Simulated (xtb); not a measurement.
Run report: CH$_{4}$ClFGe (charge +1), geometry relaxation (part 1 of 3)

System: CH$_{4}$ClFGe, charge +1, multiplicity 2.
Method: GFN0-xTB (xtb 6.7.1).

The geometry: force field.

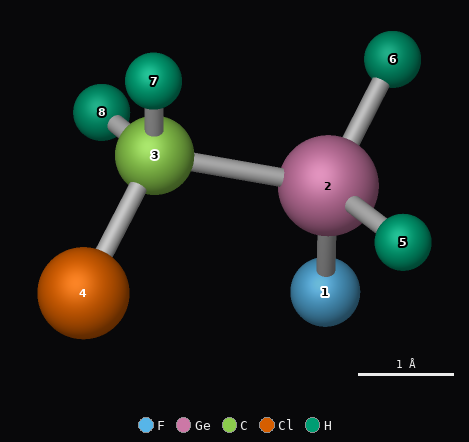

Fig. 1: The input geometry (ball-and-stick view, seen at a tilt; atoms are numbered from 1 in the order of the input). Sticks mark near contacts.

Input (coord)
```
$coord
     -3.748082795583      1.428066032380     -0.619263251040  f
     -0.581657701160      1.670139948944     -0.074077264085  ge
      0.703734008811     -1.715304403323      0.336560222796  c
      0.378701115375     -3.478607850211     -2.443982796979  cl
      0.756457367688      2.948728644866     -2.377653410004  h
     -0.083714867321      3.262234208941      2.356866422633  h
      2.874462408168     -1.607212068994      0.753433805888  h
     -0.125666787288     -2.615947874319      1.962858525649  h
$end
```

File xtb.inp
```
$chrg 1
$spin 1
$end
```

Run on 1 thread of Intel Xeon (Granite Rapids), 64 GiB of memory available, shared host.

Launch command:
```bash
xtb coord --gfn 0 --input xtb.inp --opt vtight -v --parallel 1 > xtb.out
```

The program's output
```
* xtb version 6.7.1
$$$$$$$$$$$$$$$$$$$$$$$$$$$$$$$$$$$$$$$$$$$$$$$$$$$$$$$$$$$$$$$$$$$$$$$$
 CONSTRAINTS & SCANS: DEBUG SECTION
$$$$$$$$$$$$$$$$$$$$$$$$$$$$$$$$$$$$$$$$$$$$$$$$$$$$$$$$$$$$$$$$$$$$$$$$
   ID    Z sym.   atoms
    1    9 f      1
    2   32 ge     2
    3    6 c      3
    4   17 cl     4
    5    1 h      5-8
$$$$$$$$$$$$$$$$$$$$$$$$$$$$$$$$$$$$$$$$$$$$$$$$$$$$$$$$$$$$$$$$$$$$$$$$

           -------------------------------------------------
          |                Calculation Setup                |
           -------------------------------------------------

          program call               : xtb coord --gfn 0 --input xtb.inp --opt vtight -v --parallel 1
          coordinate file            : coord
          xtbhome directory          : .
          path for xtb               : [file]
          xcontrol input file        : xtb.inp
          omp threads                :                     1

           -------------------------------------------------
          |                 G F N 0 - x T B                 |
           -------------------------------------------------

      * Hamiltonian:
        H0-scaling (s, p, d)           2.000000    2.486800    2.270000
        zeta-weighting                 1.000000
      * Dispersion:
        s8                             2.850000
        a1                             0.800000
        a2                             4.600000
        s9                             0.000000
      * Repulsion:
        kExp                           1.500000
        rExp                           1.000000
      * Coulomb:
        alpha                          0.000000
        third order                    atomic
        anisotropic                    false
      * Polar bond correction:
        rad-shift                      0.053700
        strength                      -0.012900
        en-exp                         3.484700
        en-scale                       0.509700

          ...................................................
          :                      SETUP                      :
          :.................................................:
          :  # basis functions                  36          :
          :  # atomic orbitals                  34          :
          :  # shells                           18          :
          :  # electrons                        25          :
          :  electronic temp.          300.0000000     K    :
          :  accuracy                    1.0000000          :
          :  -> integral cutoff          0.2500000E+02      :
          :  -> integral neglect         0.1000000E-07      :
          ...................................................
  Checking positiv definite overlap ...  done.

         #    Occupation            Energy/Eh            Energy/eV
      -------------------------------------------------------------
         1        2.0000           -0.9712456             -26.4289
       ...           ...                  ...                  ...
         7        2.0000           -0.4982812             -13.5589
         8        2.0000           -0.4882798             -13.2868
         9        2.0000           -0.4543541             -12.3636
        10        2.0000           -0.4459112             -12.1339
        11        2.0000           -0.4438925             -12.0789
        12        2.0000           -0.4412243             -12.0063
        13        1.0000           -0.4213357             -11.4651 (HOMO)
        14                         -0.2216731              -6.0320 (LUMO)
        15                         -0.1582841              -4.3071
        16                         -0.1439153              -3.9161
        17                         -0.1134325              -3.0867
        18                         -0.1074163              -2.9229
       ...                                ...                  ...
        34                          1.2790856              34.8057
      -------------------------------------------------------------
                  HL-Gap            0.1996626 Eh            5.4331 eV
             Fermi-level            0.0000000 Eh            0.0000 eV

 EHT (total)                   0 d,  0 h,  0 min,  0.002 sec
 EHT setup                      ...        0 min,  0.000 sec (  4.420%)
 Coordination number            ...        0 min,  0.000 sec (  1.409%)
 EEQ model density              ...        0 min,  0.000 sec (  1.148%)
 D4 Dispersion                  ...        0 min,  0.000 sec (  4.487%)
 Integral evaluation            ...        0 min,  0.000 sec ( 27.885%)
 Cholesky factorization         ...        0 min,  0.000 sec (  1.616%)
 Zeroth order Hamiltonian       ...        0 min,  0.000 sec ( 11.959%)
 Gradient calculation           ...        0 min,  0.001 sec ( 42.491%)

         :::::::::::::::::::::::::::::::::::::::::::::::::::::
         ::                     SUMMARY                     ::
         :::::::::::::::::::::::::::::::::::::::::::::::::::::
         :: total energy             -12.770500661201 Eh    ::
         :: gradient norm              0.080476867230 Eh/a0 ::
         :: HOMO-LUMO gap              5.433095456422 eV    ::
         ::.................................................::
         :: HOMO orbital eigv.       -11.465128692654 eV    ::
         :: LUMO orbital eigv.        -6.032033236232 eV    ::
         ::.................................................::
         :: H0 energy                -14.112608635715 Eh    ::
         :: repulsion energy           0.067869778512 Eh    ::
         :: electrostat energy         1.275725185992 Eh    ::
         :: -> Gsolv                   0.000000000000 Eh    ::
         ::    -> Gsasa                0.000000000000 Eh    ::
         ::    -> Gshift               0.000000000000 Eh    ::
         :: dispersion energy         -0.001486989990 Eh    ::
         :: short-range corr.         -0.000000000000 Eh    ::
         :: add. restraining           0.000000000000 Eh    ::
         :: total charge               1.000000000000 e     ::
         ::.................................................::
         :: atomisation energy        -0.326170763364 Eh    ::
         :::::::::::::::::::::::::::::::::::::::::::::::::::::

      -----------------------------------------------------------
     |                   =====================                   |
     |                        A N C O P T                        |
     |                   =====================                   |
     |               Approximate Normal Coordinate               |
     |                Rational Function Optimizer                |
      -----------------------------------------------------------
      -----------------------------------------------------------
     |                   =====================                   |
     |                        A N C O P T                        |
     |                   =====================                   |
     |               Approximate Normal Coordinate               |
     |                Rational Function Optimizer                |
      -----------------------------------------------------------

          ...................................................
          :                      SETUP                      :
          :.................................................:
          :   optimization level         verytight          :
          :   max. optcycles                   200          :
          :   ANC micro-cycles                  20          :
          :   degrees of freedom                18          :
          :.................................................:
          :   RF solver                   davidson          :
          :   write xtbopt.log                true          :
          :   linear?                        false          :
          :   energy convergence         0.1000000E-06 Eh   :
          :   grad. convergence          0.2000000E-03 Eh/α :
          :   maxmium RF displ.          1.0000000          :
          :   Hlow (freq-cutoff)         0.1000000E-01      :
          :   Hmax (freq-cutoff)         5.0000000          :
          :   S6 in model hess.         20.0000000          :
          ...................................................

generating ANC from exact Hessian ...
Using Lindh-Hessian (1995)
 Shifting diagonal of input Hessian by    6.3343441430872335E-003
 Lowest  eigenvalues of input Hessian
    0.000000    0.000000    0.000000    0.000000    0.000000    0.000000
    0.010000    0.012636    0.014268    0.018826    0.025848    0.028476
    0.037501    0.041192    0.071511    0.083365    0.109226    0.208362
 Highest eigenvalues
    0.386507    0.407931    0.748956    0.941800    1.173216    1.181295

........................................................................
.............................. CYCLE    1 ..............................
........................................................................
     Diagonalization            ...        0 min,  0.000 sec
 * total energy  :   -12.7705007 Eh     change        0.0000000E+00 Eh
   gradient norm :     0.0804765 Eh/α   predicted     0.0000000E+00 (   0.00%)
   displ. norm   :     0.3373247 α      lambda       -0.1348604E-01
   maximum displ.:     0.1714529 α      in ANC's #4, #8, #6, ...

........................................................................
.............................. CYCLE    2 ..............................
........................................................................
     Diagonalization            ...        0 min,  0.000 sec
 * total energy  :   -12.7798717 Eh     change       -0.9371022E-02 Eh
   gradient norm :     0.0389253 Eh/α   predicted    -0.7510305E-02 ( -19.86%)
   displ. norm   :     0.3630131 α      lambda       -0.5813745E-02
   maximum displ.:     0.2739152 α      in ANC's #4, #2, #6, ...

........................................................................
.............................. CYCLE    3 ..............................
........................................................................
     Diagonalization            ...        0 min,  0.000 sec
 * total energy  :   -12.7835632 Eh     change       -0.3691520E-02 Eh
   gradient norm :     0.0275830 Eh/α   predicted    -0.3289942E-02 ( -10.88%)
   displ. norm   :     0.3619454 α      lambda       -0.2734740E-02
   maximum displ.:     0.2669947 α      in ANC's #4, #2, #5, ...

........................................................................
.............................. CYCLE    4 ..............................
........................................................................
     Diagonalization            ...        0 min,  0.000 sec
 * total energy  :   -12.7855343 Eh     change       -0.1971096E-02 Eh
   gradient norm :     0.0284174 Eh/α   predicted    -0.1546500E-02 ( -21.54%)
   displ. norm   :     0.2802014 α      lambda       -0.2227737E-02
   maximum displ.:     0.1612787 α      in ANC's #4, #3, #7, ...

........................................................................
.............................. CYCLE    5 ..............................
........................................................................
     Diagonalization            ...        0 min,  0.000 sec
 * total energy  :   -12.7867528 Eh     change       -0.1218467E-02 Eh
   gradient norm :     0.0102860 Eh/α   predicted    -0.1201324E-02 (  -1.41%)
   displ. norm   :     0.0715157 α      lambda       -0.3174094E-03
   maximum displ.:     0.0415588 α      in ANC's #1, #6, #5, ...

........................................................................
.............................. CYCLE    6 ..............................
........................................................................
     Diagonalization            ...        0 min,  0.000 sec
 * total energy  :   -12.7869025 Eh     change       -0.1497682E-03 Eh
   gradient norm :     0.0026111 Eh/α   predicted    -0.1595175E-03 (   6.51%)
   displ. norm   :     0.0709973 α      lambda       -0.9853899E-04
   maximum displ.:     0.0541569 α      in ANC's #2, #1, #5, ...

........................................................................
.............................. CYCLE    7 ..............................
........................................................................
     Diagonalization            ...        0 min,  0.000 sec
 * total energy  :   -12.7869309 Eh     change       -0.2837533E-04 Eh
   gradient norm :     0.0012838 Eh/α   predicted    -0.4951649E-04 (  74.51%)
   displ. norm   :     0.0383037 α      lambda       -0.1716261E-04
   maximum displ.:     0.0281887 α      in ANC's #2, #1, #7, ...

........................................................................
.............................. CYCLE    8 ..............................
........................................................................
     Diagonalization            ...        0 min,  0.000 sec
 * total energy  :   -12.7869379 Eh     change       -0.7012142E-05 Eh
   gradient norm :     0.0006735 Eh/α   predicted    -0.8586066E-05 (  22.45%)
   displ. norm   :     0.0137224 α      lambda       -0.3304036E-05
   maximum displ.:     0.0110275 α      in ANC's #2, #3, #4, ...

........................................................................
.............................. CYCLE    9 ..............................
........................................................................
     Diagonalization            ...        0 min,  0.000 sec
 * total energy  :   -12.7869404 Eh     change       -0.2467514E-05 Eh
   gradient norm :     0.0002640 Eh/α   predicted    -0.1652231E-05 ( -33.04%)
   displ. norm   :     0.0086676 α      lambda       -0.6386139E-06
   maximum displ.:     0.0073569 α      in ANC's #3, #2, #6, ...

........................................................................
.............................. CYCLE   10 ..............................
........................................................................
     Diagonalization            ...        0 min,  0.000 sec
 * total energy  :   -12.7869404 Eh     change        0.3734382E-07 Eh
   gradient norm :     0.0002324 Eh/α   predicted    -0.3204852E-06 (-958.20%)
   displ. norm   :     0.0044020 α      lambda       -0.4424293E-06
   maximum displ.:     0.0031927 α      in ANC's #3, #2, #4, ...
```

Time and hardware: the xtb run behind this (8 atoms in its input) took 0.05 s (wall time) on one thread of Intel Xeon 6975P-C (Granite Rapids). The machine was shared, so the time is rough.
